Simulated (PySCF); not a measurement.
## Electronic structure of C5H10OSi in real space

Input file:

```
{"job": {"kind": "nmr", "xc": "PBE0", "basis": "pcSseg-1"}, "charge": 0, "multiplicity": 1}
C     -3.567681     0.651409    -0.320918
C     -2.262092     0.369959    -0.191208
C     -1.716017    -0.965552    -0.060843
C     -0.405340    -1.240103     0.068870
O      0.540731    -0.282049     0.088437
Si     2.200987    -0.496333     0.276711
C      2.949010     1.204807     0.249211
H     -3.922966     1.680071    -0.415681
H     -4.323081    -0.140729    -0.336231
H     -1.532992     1.187116    -0.179455
H     -2.403685    -1.815679    -0.065620
H     -0.057395    -2.277314     0.165510
H      2.457021    -1.202023     1.570275
H      2.712321    -1.353060    -0.837408
H      4.042941     1.149157     0.361388
H      2.547311     1.816896     1.070656
H      2.723898     1.710407    -0.701863
```

Run with:

```sh
OMP_NUM_THREADS=1 python probes_run.py task.json out
```

Geometry: PBE0-D3(BJ)/def2-SVP.

Level of theory: PySCF, PBE0/pcSseg-1, SCF density, gas phase, non-relativistic.

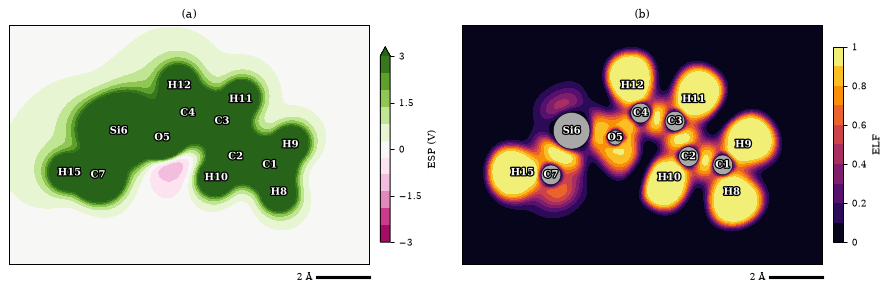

Figure 1. (a) electrostatic potential; (b) ELF on the plane of atoms Si6, C7 and H15. Grey discs cover the atomic cores in the ELF map.

**What do the fields say about this system?**

- Atoms in the plane: C, O, Si and H.
- C–C (1.34 Å): the ELF peaks at about 0.95 between the atoms: a short, multiple covalent bond.
- C–O (1.35 Å): the ELF peaks at about 0.90 between the atoms: a polar covalent bond.
- Si–O (1.68 Å): the ELF peaks at about 0.90 between the atoms: a polar covalent bond.
- C–Si (1.86 Å): the ELF peaks at about 0.95 between the atoms, as expected for a shared electron pair.
- C–H (1.09 Å): the ELF climbs to about 1 towards the hydrogen, as it does in any bond to H; an ordinary covalent bond to hydrogen.
- The ELF also peaks beside O5, away from the bonds: lone-pair regions.
- In this plane, outside the dense part of the molecule, the potential is most negative (−1.3 V) near O5.

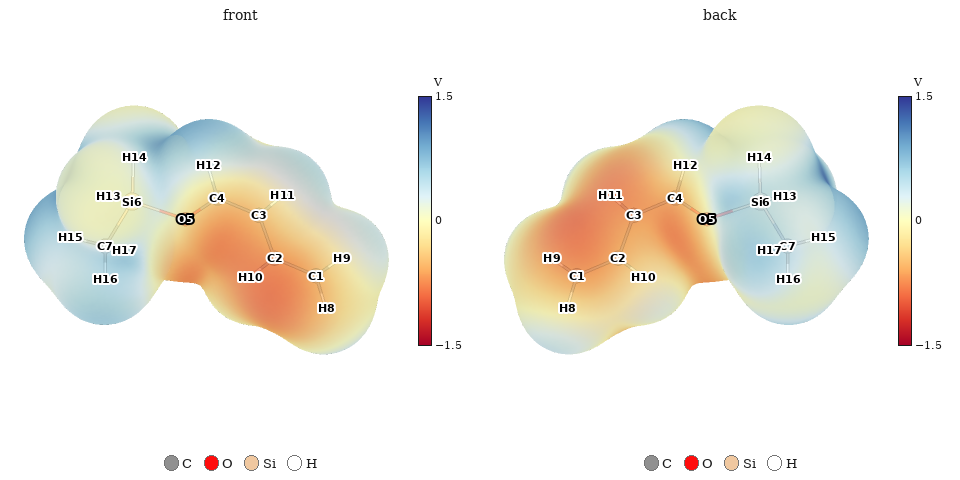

Figure 2. The molecular electrostatic potential painted on the density surface at 0.001 e/bohr³, seen from the front and from behind; the colour scale runs from red (negative) to blue (positive).

**Which sites attract a positive test charge, and which a negative one?**

A positive charge is drawn to the negative regions and a negative charge to the positive ones. The most negative region (about −0.9 V) lies over the π face of C1 and C2, the most positive (about +1.1 V) over Si6.

**What dipole moment does the calculation give?**

Its dipole moment is 1.87 D.

The PBE0/pcSseg-1 NMR shielding run behind this (17 atoms in its input) took 27 s of wall time on one thread of Arm Neoverse V2, with a peak memory of 0.98 GiB. The host was shared with other jobs.
